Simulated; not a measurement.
## GeN (built on the sites of a database entry of GeP): phonons and vibrational spectra

Aim: the vibrations of GeN (built on the sites of a database entry of GeP), their spectra, and whether the structure is stable.

Program: an electronic-structure code. Level of theory: DFT PBEsol, scalar-relativistic, plane waves, PAW. Results are calculated unless marked as measured.

The structure was built from a prototype and need not be the compound's stable phase.

## 1. The structure

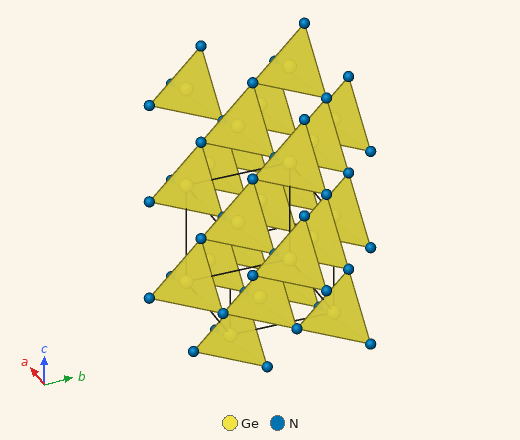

The cell as given, from a free direction (germanium yellow, nitrogen blue). 1×1×2 cells are drawn. This picture shows the conventional cell, with its axes. Some periodic images of atoms are drawn too.

Coordinates:

```cif
data_structure
_symmetry_space_group_name_H-M 'P 1'
_symmetry_Int_Tables_number 1
_cell_length_a 3.6900
_cell_length_b 3.6900
_cell_length_c 3.6900
_cell_angle_alpha 60.000
_cell_angle_beta 60.000
_cell_angle_gamma 60.000
_cell_volume 35.53
loop_
_atom_site_label
_atom_site_type_symbol
_atom_site_fract_x
_atom_site_fract_y
_atom_site_fract_z
_atom_site_occupancy
Ge1 Ge 0.00000 0.00000 0.00000 1
N2 N 0.75000 0.75000 0.75000 1
```

## 2. Rough relaxation

A rough relaxation comes first, because large forces or stress need no tight tolerances yet.

The input, input.yaml:

```yaml
crystal:
  lattice:
    - [0.0, 2.60924, 2.60924]
    - [2.60924, 0.0, 2.60924]
    - [2.60924, 2.60924, 0.0]
  atoms:
    - { symbol: Ge, position: [0.0, 0.0, 0.0] }
    - { symbol: "N", position: [0.75, 0.75, 0.75] }
kpoints:
  mp_grid: { grid: [6, 6, 6] }
hamiltonian:
  xc: pbesol
scf:
  occupations: { method: gaussian, width: 0.1 }
output:
  forces: true
  stress: true
  eigenvalues: true
relax:
  adjacent_minimum: "off"
  f_tol: 0.05
  max_steps: 80
  cell: { stress_tol: 0.5 }
```

Started as:

```console
dft run input.yaml --threads 4 --pin off --max-ram 7168MiB --backend cpu --events-out ev --progress --plain --runs-dir out
```

Numbers of over 12 decimals in the logs are rounded to 6 here.

Log:

```text
The last accepted step is kept in <dir> (removed where the run ends without a failure and the disk answers)
Engine: dft, aarch64-unknown-linux-gnu
Pseudopotentials: kind: paw
Pseudopotential: Ge, paw, valence charge 14, recommended cutoff 420 eV (normal), Ge.paw
Pseudopotential: N, paw, valence charge 5, recommended cutoff 420 eV (normal), N.paw
Functional definition: PBEsol
  exchange = pbesol_x
[...]
--- Relaxed structure (4 steps of the walk, 4 accepted, 1 SCFs on fresh bases) ---
  F+E_penalty+E_count = -4630.97142045 eV   max|allowed force component| = 2.683e-16 eV/Å   (the final SCF, on the basis selected at the relaxed cell)
  cell:  # Å, volume = 25.9055 Å³
    - [0, 2.348481, 2.348481]
    - [2.348481, 0, 2.348481]
    - [2.348481, 2.348481, 0]
  atoms:
    - { symbol: Ge, position: [0, 0, 0] }
    - { symbol: N, position: [0.750000, 0.750000, 0.75] }
[key lines of the parts left out:]
SCF converged after 6 iterations
Free energy (F): -4630.971420 eV
Fermi energy:    11.645716 eV
P = ⅓ Tr σ = 0.1021 GPa (1.021 kbar)
```

Elapsed: 1.9 s, on 4 threads of Arm Neoverse V1, shared host; peak memory 0.31 GiB.

This run has no spin polarisation although its electron count is odd.

Relaxation path:

```tsv
step	energy less that of the first step (eV)	largest force component (eV/Å)	pressure (GPa)	volume (Å³)
1	0.0000	0.0000	-18.09	35.53
2	-0.4680	0.0000	-10.24	30.58
3	-0.6289	0.0000	-0.54	26.12
4	-0.6294	0.0000	0.46	25.91
5*	-0.6235	0.0000	0.10	25.91
```

Relaxation steps marked * repeat the geometry before them on a plane-wave basis chosen anew for their cell, so energy and pressure can jump there.

Forces are held to the 24 operations that the run works with; a distortion that breaks them can't arise in this run.

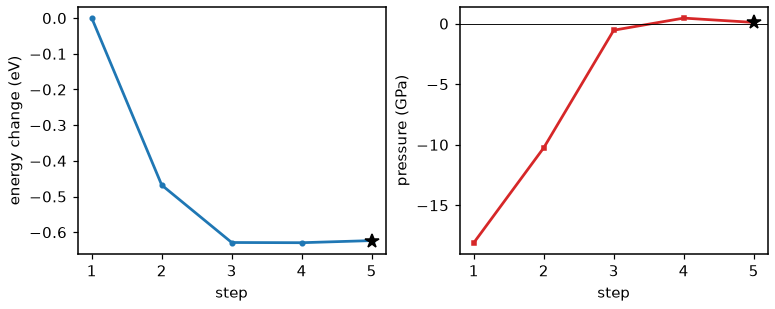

Energy and pressure along the relaxation. Stars mark steps on a basis chosen anew.

```tsv
conventional cell, symmetrised	before	after	change
a (Å)	5.218	4.697	-10.0 %
b (Å)	5.218	4.697	-10.0 %
c (Å)	5.218	4.697	-10.0 %
volume (Å³/atom)	17.76	12.95	-27.1 %
```

The relaxed structure:

```xyz
2
Lattice="0.0000 2.3485 2.3485 2.3485 0.0000 2.3485 2.3485 2.3485 0.0000" Properties=species:S:1:pos:R:3 pbc="T T T"
Ge    0.0000    0.0000    0.0000
N     3.5227    3.5227    3.5227
```

This step gave:

* pressure: 0.1021 GPa
* volume per atom: 12.95 Å³
* gap on the k-mesh: 0 eV

In this step the volume went from 17.76 to 12.95 Å³/atom.

## 3. Relaxation

The cell and atoms are relaxed, since residual forces and stress would shift the frequencies.

The input, input.yaml:

```yaml
crystal:
  lattice:
    - [0.0, 2.3484810873, 2.3484810873]
    - [2.3484810873, 0.0, 2.3484810873]
    - [2.3484810873, 2.3484810873, 0.0]
  atoms:
    - { symbol: Ge, position: [0.0, 0.0, 0.0] }
    - { symbol: "N", position: [0.75, 0.75, 0.75] }
kpoints:
  mp_grid: { grid: [14, 14, 14] }
hamiltonian:
  xc: pbesol
scf:
  occupations: { method: gaussian, width: 0.1 }
output:
  forces: true
  stress: true
  eigenvalues: true
  write_density: true
  write_potential: true
  elf: true
  volumetric_format: npy
relax:
  adjacent_minimum: "off"
  f_tol: 0.005
  max_steps: 80
  cell: { stress_tol: 0.05 }
```

Log:

```text
[...]
Crystal: 2 atoms, lattice volume = 25.905 Å³
Basis set: ecut = 420 eV, 531 PW (Γ), exchange–correlation on 48×48×48 points (8 copies of the dense FFT grid, shifted against one another)
Bands: 14, of which v1, the nominal top of the filled ones, is band 10 counted from 1 (9 counted from 0)
Symmetry: 24 space group operations
[...]
k-points: 104 of 2744 (time reversal used)
[...]
SCF iter   1: F=—  HF=-4631.027759 eV  |F-HF|=—  |Δ(HF+E_count)|=         —  Δρ=2.31e-2  dr2=1.71e-1  ethr=1.77e-3  ⟨swp⟩=5.1  Hψ=7779  notcnv=0
[...]
SCF iter   6: F=-4630.985442 eV  HF=-4630.985442 eV  |F-HF|=2.80e-8  |Δ(HF+E_count)|=   7.31e-7  Δρ=1.55e-5  dr2=1.93e-8  ethr=5.26e-10  ⟨swp⟩=8.5  Hψ=9721  notcnv=0
SCF 1 converged in 6 iterations: F = -4630.985442 eV  dr2 = 1.93e-8
[...]
relax step   1: F+E_penalty+E_count = -4630.98544205 eV  Δ(F+E_penalty+E_count) = +0.000e0 eV  max|allowed force component| = 4.256e-16 eV/Å  Δτ_max = 0.0000 Å  P = +1.362 GPa  Ω = 25.905 Å³  (6 SCF iters, dr2 threshold 1.00e-7 eV, accepted)
Crystal: 2 atoms, lattice volume = 26.065 Å³
[...]
SCF iter   6: F=-4630.986053 eV  HF=-4630.986053 eV  |F-HF|=5.46e-12  |Δ(HF+E_count)|=  1.47e-10  Δρ=2.20e-7  dr2=4.70e-12  ethr=1.18e-12  ⟨swp⟩=3.4  Hψ=5881  notcnv=0
SCF 2 converged in 6 iterations: F = -4630.986053 eV  dr2 = 4.70e-12
relax step   2: F+E_penalty+E_count = -4630.98605315 eV  Δ(F+E_penalty+E_count) = -6.111e-4 eV  max|allowed force component| = 2.498e-16 eV/Å  Δτ_max = 0.0000 Å  P = +0.622 GPa  Ω = 26.065 Å³  energy of the carried Pulay correction = -3.739e-4 eV  (6 SCF iters, dr2 threshold 2.00e-7 eV, accepted)
Crystal: 2 atoms, lattice volume = 26.201 Å³
[...]
SCF iter   6: F=-4630.986006 eV  HF=-4630.986006 eV  |F-HF|=3.64e-12  |Δ(HF+E_count)|=  9.55e-11  Δρ=1.80e-7  dr2=3.54e-12  ethr=1.00e-12  ⟨swp⟩=3.5  Hψ=5886  notcnv=0
SCF 3 converged in 6 iterations: F = -4630.986006 eV  dr2 = 3.54e-12
relax step   3: F+E_penalty+E_count = -4630.98600555 eV  Δ(F+E_penalty+E_count) = +4.760e-5 eV  max|allowed force component| = 1.989e-16 eV/Å  Δτ_max = 0.0000 Å  P = +0.016 GPa  Ω = 26.201 Å³  energy of the carried Pulay correction = -6.900e-4 eV  (6 SCF iters, dr2 threshold 2.00e-7 eV, accepted)
[...]
relax step   4: F+E_penalty+E_count = -4630.98670246 eV  Δ(F+E_penalty+E_count) = -6.969e-4 eV  max|allowed force component| = 1.943e-16 eV/Å  Δτ_max = 0.0000 Å  P = +0.054 GPa  Ω = 26.201 Å³  stress off target by 5.40e-2 GPa  SCF on the basis re-selected at this cell (its energy is not comparable with the rows above)  (6 SCF iters)
[...]
relax step   5: F+E_penalty+E_count = -4630.98667632 eV  Δ(F+E_penalty+E_count) = +2.613e-5 eV  max|allowed force component| = 3.608e-16 eV/Å  Δτ_max = 0.0000 Å  P = +0.002 GPa  Ω = 26.213 Å³  energy of the carried Pulay correction = -2.825e-5 eV  (6 SCF iters, accepted)
[...]
SCF iter   1: F=—  HF=-4630.986697 eV  |F-HF|=—  |Δ(HF+E_count)|=         —  Δρ=1.83e-6  dr2=1.45e-10  ethr=7.10e-8  ⟨swp⟩=2.9  Hψ=10905  notcnv=0
eigensolver tolerance schedule: the retry pair's looser diagonalisation over-reported the residual by 93168.15 of it (diagonalisation noise at an unbounded share of the residual, at the tolerance the schedule requests for it); recorded, not acted on — ethr = c·dr2/N_el stays at c = 1.0e-1
SCF iter   2: F=—  HF=-4630.986699 eV  |F-HF|=—  |Δ(HF+E_count)|=   2.42e-6  Δρ=9.60e-7  dr2=4.98e-11  ethr=1.00e-12  ⟨swp⟩=3.2  Hψ=3244  notcnv=0
[...]
SCF iter   7: F=-4630.986699 eV  HF=-4630.986699 eV  |F-HF|=9.09e-13  |Δ(HF+E_count)|=  9.09e-13  Δρ=9.94e-10  dr2=1.11e-16  ethr=1.00e-12  ⟨swp⟩=1.8  Hψ=3729  notcnv=0
SCF 6 converged in 7 iterations: F = -4630.986699 eV  dr2 = 1.11e-16
relax step   6: F+E_penalty+E_count = -4630.98669915 eV  Δ(F+E_penalty+E_count) = -2.282e-5 eV  max|allowed force component| = 3.423e-16 eV/Å  Δτ_max = 0.0000 Å  P = +0.002 GPa  Ω = 26.213 Å³  stress off target by 2.37e-3 GPa  SCF on the basis re-selected at this cell (its energy is not comparable with the rows above)  (7 SCF iters)
[...]
SCF converged after 7 iterations
Free energy (F): -4630.986699 eV
[...]
Internal energy: -4630.980919 eV  (E = F + TS)
E sigma→0 (E₀):  -4630.983809 eV
Entropy (-TS):   -0.005780 eV (-2.890 meV/atom)
Fermi energy:    11.617639 eV
[...]
--- Stress (GPa, compression-positive) ---
        0.002372      -0.000000      -0.000000
       -0.000000       0.002372       0.000000
       -0.000000      -0.000000       0.002372
  P = ⅓ Tr σ = 0.0024 GPa (0.024 kbar)
--- Band table (eV; the first three rows and the last of 104) ---
  k-point 0: bands = [... 6 lower, 7.6168, 7.6168, 7.6168, 7.6457, 15.4667, 15.4667, 15.4667, 21.5972]
  k-point 1: bands = [... 6 lower, 6.4834, 7.5636, 7.5636, 8.6364, 15.2639, 15.5514, 15.5514, 22.0457]
  k-point 2: bands = [... 6 lower, 5.2473, 7.4213, 7.4213, 9.4282, 14.9104, 15.7596, 15.7596, 22.7137]
  k-point 103: bands = [... 6 lower, 1.1131, 4.3549, 4.4540, 13.0679, 13.5250, 16.0254, 18.2224, 19.7515]
--- Relaxed structure (4 steps of the walk, 4 accepted, 2 SCFs on fresh bases) ---
[...]
cell:  # Å, volume = 26.2128 Å³
    - [0, 2.357731, 2.357731]
    - [2.357731, 0, 2.357731]
    - [2.357731, 2.357731, 0]
  atoms:
    - { symbol: Ge, position: [0, 0, 0] }
    - { symbol: N, position: [0.750000, 0.750000, 0.750000] }
```

It took 6.9 s on 4 threads; peak memory 0.37 GiB; 25 s of CPU time.

Step by step:

```tsv
step	energy less that of the first step (eV)	largest force component (eV/Å)	pressure (GPa)	volume (Å³)
1	0.0000	0.0000	1.36	25.91
2	-0.0006	0.0000	0.62	26.07
3	-0.0006	0.0000	0.02	26.20
4*	-0.0013	0.0000	0.05	26.20
5	-0.0012	0.0000	0.00	26.21
6*	-0.0013	0.0000	0.00	26.21
```

Relaxation steps marked * repeat the geometry before them on a plane-wave basis chosen anew for their cell, so energy and pressure can jump there.

The run keeps the 24 symmetry operations that it works with, so distortions that break them were not tested.

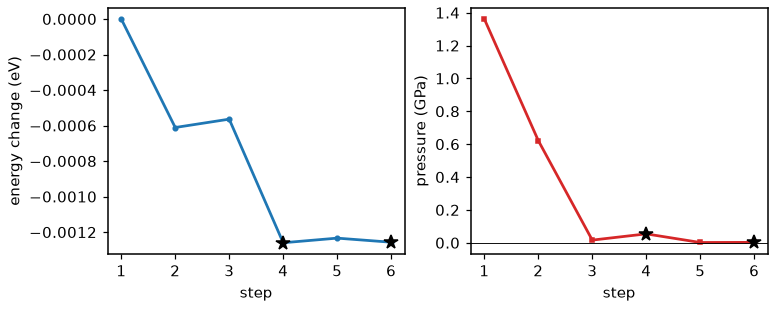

Energy and pressure along the relaxation. Stars mark steps on a basis chosen anew.

```tsv
conventional cell, symmetrised	before	after	change
a (Å)	4.697	4.715	+0.4 %
b (Å)	4.697	4.715	+0.4 %
c (Å)	4.697	4.715	+0.4 %
volume (Å³/atom)	12.95	13.11	+1.2 %
```

Final coordinates:

```cif
data_structure
_symmetry_space_group_name_H-M 'P 1'
_symmetry_Int_Tables_number 1
_cell_length_a 3.3343
_cell_length_b 3.3343
_cell_length_c 3.3343
_cell_angle_alpha 60.000
_cell_angle_beta 60.000
_cell_angle_gamma 60.000
_cell_volume 26.21
loop_
_atom_site_label
_atom_site_type_symbol
_atom_site_fract_x
_atom_site_fract_y
_atom_site_fract_z
_atom_site_occupancy
Ge1 Ge 0.00000 0.00000 0.00000 1
N2 N 0.75000 0.75000 0.75000 1
```

This step gave:

| Property | Result |
| --- | --- |
| pressure | 0.002372 GPa |
| volume per atom | 13.11 Å³ |

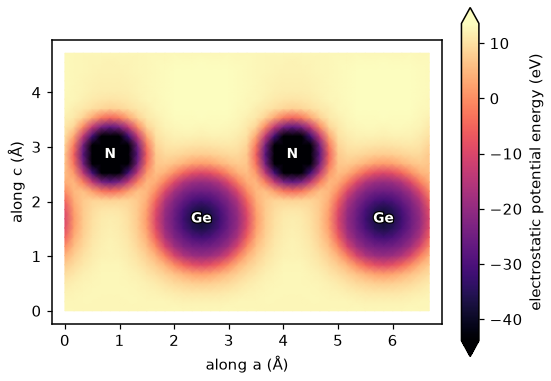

Electrostatic potential energy in the ac plane of a cell with a along [110], b along [-110] and c along [001] of the cube at fractional y = 0.000, with atoms of Ge and N within 0.2 Å of it. With pseudopotentials it is smooth inside the atoms' cores, unlike the true potential. The map starts off the cell's origin, so that atoms lie inside it.

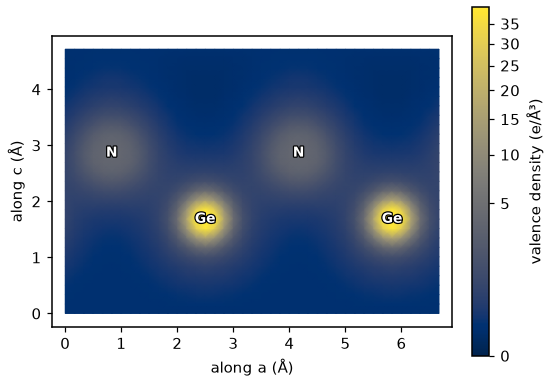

Valence density in the ac plane of a cell with a along [110], b along [-110] and c along [001] of the cube at fractional y = 0.000, with atoms of Ge and N within 0.2 Å of it. It is the smooth field of the valence electrons, not physical close to the nuclei. The map starts off the cell's origin, so that atoms lie inside it. The colour scale is stretched toward low values.

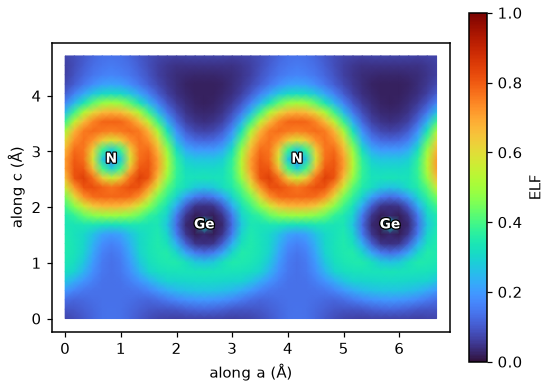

ELF in the ac plane of a cell with a along [110], b along [-110] and c along [001] of the cube at fractional y = 0.000, with atoms of Ge and N within 0.2 Å of it. It is the smooth field of the valence electrons, not physical close to the nuclei. The map starts off the cell's origin, so that atoms lie inside it.

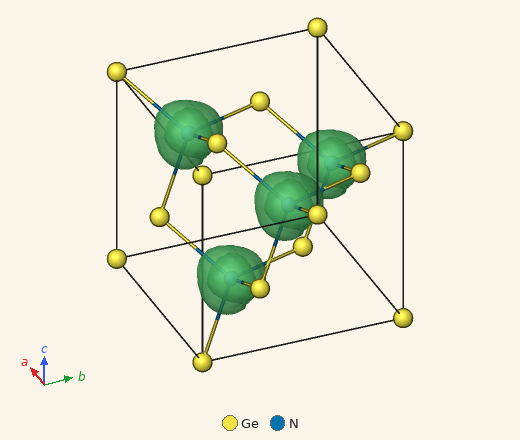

Surface of ELF = 0.76. Bonds to atoms that aren't drawn are left out.

In this step the volume went from 12.95 to 13.11 Å³/atom.

## 4. Relaxing to small forces for the phonons

Phonons need a cell at rest on their own settings, so the relaxation is repeated with tight tolerances on forces and stress on the k mesh and occupations of the first response run.

The input, input.yaml:

```yaml
crystal:
  lattice:
    - [0.0, 2.357731331, 2.357731331]
    - [2.357731331, 0.0, 2.357731331]
    - [2.357731331, 2.357731331, 0.0]
  atoms:
    - { symbol: Ge, position: [0.0, 0.0, 0.0] }
    - { symbol: "N", position: [0.75, 0.75, 0.75] }
kpoints:
  mp_grid: { grid: [16, 16, 16] }
hamiltonian:
  xc: pbesol
scf:
  occupations: { method: methfessel_paxton, width: 0.15 }
output:
  forces: true
  stress: true
  eigenvalues: true
relax:
  adjacent_minimum: "off"
  f_tol: 0.001
  max_steps: 60
  cell: { stress_tol: 0.01 }
```

Log:

```text
[...]
Crystal: 2 atoms, lattice volume = 26.213 Å³
Basis set: ecut = 420 eV, 531 PW (Γ), exchange–correlation on 48×48×48 points (8 copies of the dense FFT grid, shifted against one another)
Bands: 14, of which v1, the nominal top of the filled ones, is band 10 counted from 1 (9 counted from 0)
Symmetry: 24 space group operations
[...]
k-points: 145 of 4096 (time reversal used)
[...]
k-point 144: bands = [... 6 lower, 1.0657, 4.2599, 4.3679, 13.2416, 13.4685, 15.5869, 18.0852, 19.6318]
--- Relaxed structure (4 steps of the walk, 4 accepted, 2 SCFs on fresh bases) ---
[...]
cell:  # Å, volume = 26.4010 Å³
    - [0, 2.363362, 2.363362]
    - [2.363362, 0, 2.363362]
    - [2.363362, 2.363362, 0]
  atoms:
    - { symbol: Ge, position: [0, 0, 0] }
    - { symbol: N, position: [0.75, 0.75, 0.75] }
[key lines of the parts left out:]
SCF converged after 5 iterations
Free energy (F): -4630.980944 eV
Fermi energy:    11.446550 eV
P = ⅓ Tr σ = 0.0009 GPa (0.009 kbar)
```

The job ended after 8.2 s (4 threads; peak memory 0.39 GiB).

Step by step:

```tsv
step	energy less that of the first step (eV)	largest force component (eV/Å)	pressure (GPa)	volume (Å³)
1	0.0000	0.0000	0.72	26.21
2	-0.0001	0.0000	0.37	26.30
3	0.0000	0.0000	0.00	26.39
4*	-0.0004	0.0000	0.03	26.39
5	-0.0004	0.0000	0.00	26.40
6*	-0.0004	0.0000	0.00	26.40
```

Relaxation steps marked * repeat the geometry before them on a plane-wave basis chosen anew for their cell, so energy and pressure can jump there.

The run keeps the 24 symmetry operations that it works with, so distortions that break them were not tested.

```tsv
conventional cell, symmetrised	before	after	change
a (Å)	4.715	4.727	+0.2 %
b (Å)	4.715	4.727	+0.2 %
c (Å)	4.715	4.727	+0.2 %
volume (Å³/atom)	13.11	13.20	+0.7 %
```

Final coordinates:

```xyz
2
Lattice="0.0000 2.3634 2.3634 2.3634 0.0000 2.3634 2.3634 2.3634 0.0000" Properties=species:S:1:pos:R:3 pbc="T T T"
Ge    0.0000    0.0000    0.0000
N     3.5450    3.5450    3.5450
```

This step gave:

* pressure: 8.96e-4 GPa
* volume per atom: 13.20 Å³

The forces vanish by symmetry and the pressure is 0.001 GPa, within the tolerances set. The cell now holds 13.20 Å³/atom.

(Continued in part 2 of 2.)

[Logs are printed without paths, hosts, clocks, repeated set-up lines and the standing remarks that a program may print on its own settings, such as how far it seeks lower states.]

[Hosts, paths, dates, database ids (printed as entryN), source tags and the programs' standing remarks are cut or masked in the printed files.]
